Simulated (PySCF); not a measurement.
C2H8F2Si2

Input

```
{"job": {"kind": "uv", "xc": "PBE0", "basis": "def2-SVPD", "nstates": 8, "ntriplets": 3}, "charge": 0, "multiplicity": 1}
C     -2.291525    -0.276422     0.010507
C     -0.933175     0.173114    -0.489557
F     -0.825204     1.557806    -0.311661
Si     0.558840    -0.638930     0.419199
Si     2.437683     0.620789    -0.033916
F      3.678918    -0.249663     0.530109
H     -2.400696    -1.343703    -0.158832
H     -2.383888    -0.078531     1.075482
H     -3.091145     0.249324    -0.508903
H     -0.874148     0.031192    -1.575534
H      0.568691    -2.034961    -0.049875
H      0.189275    -0.695382     1.842447
H      2.783347     0.795888    -1.442954
H      2.582350     1.889006     0.671320
```

Run with:

```sh
OMP_NUM_THREADS=1 python probes_run.py task.json out
```

Geometry: GFN2-xTB.

Theory: PBE0/def2-SVPD, SCF density, gas phase (PySCF 2.14.0).

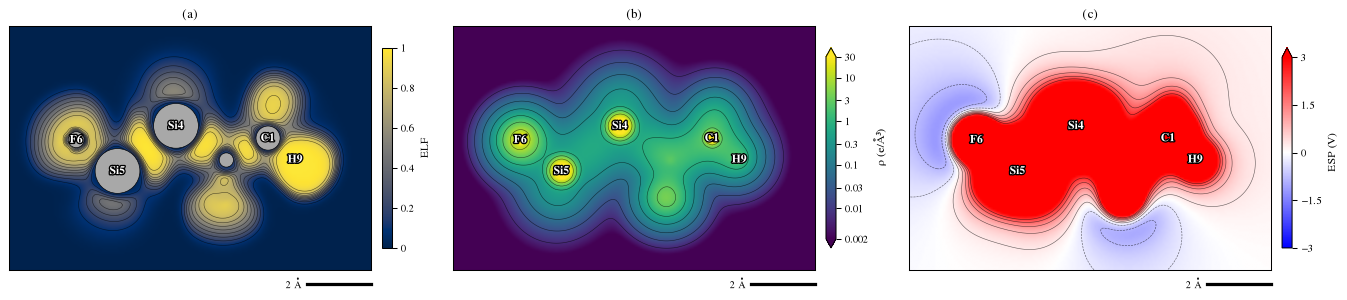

Figure 1. (a) ELF; (b) total electron density; (c) molecular electrostatic potential on the plane of atoms Si4, Si5 and F6. Grey discs cover the atomic cores in the ELF map.

> Read the bonding off the picture.

- Atoms in the plane: C, Si, F and H.
- Si–F (1.62 Å): ρ is about 1 e/Å³ halfway; the ELF peaks at about 0.85 in the valence shell of F, 0.6 Å from its nucleus, and is about 0.50 at the midpoint.
- Si–Si (2.31 Å): the density is about 0.69 e/Å³ at the midpoint; the ELF peaks at about 1 between the atoms; localised, covalent bonding.
- C–H (1.09 Å): the density is about 1.9 e/Å³ at the midpoint; the ELF climbs to about 1 towards the hydrogen, as it does in any bond to H (a covalent bond by its length).
- The ELF also peaks beside F3 and F6, away from the bonds: lone-pair regions.
- In this plane, outside the dense part of the molecule, the potential is most negative (−1.2 V) near F6.

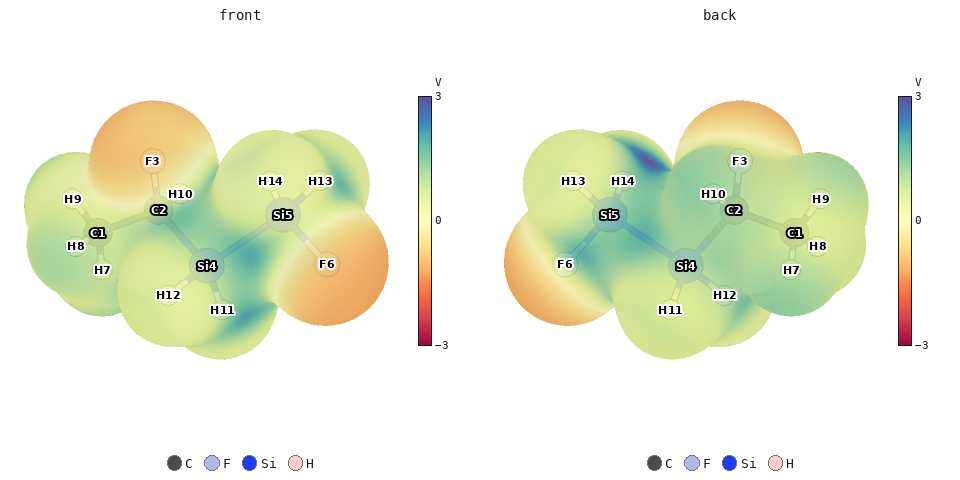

Figure 2. The molecular electrostatic potential painted on the density surface at 0.004 e/bohr³, seen from the front and from behind; red is negative and blue positive.

> Which sites attract a positive test charge, and which a negative one?

A positive charge is drawn to the negative regions and a negative charge to the positive ones. The most negative region (about −1.2 V) lies over F6, the most positive (about +2.5 V) over Si5.

Run time: the TDDFT PBE0/def2-SVPD run behind this (14 atoms in its input) took 36 s of wall time on one thread of Arm Neoverse V2, with a peak memory of 0.8 GiB. The host was shared with other jobs, which can slow a run.
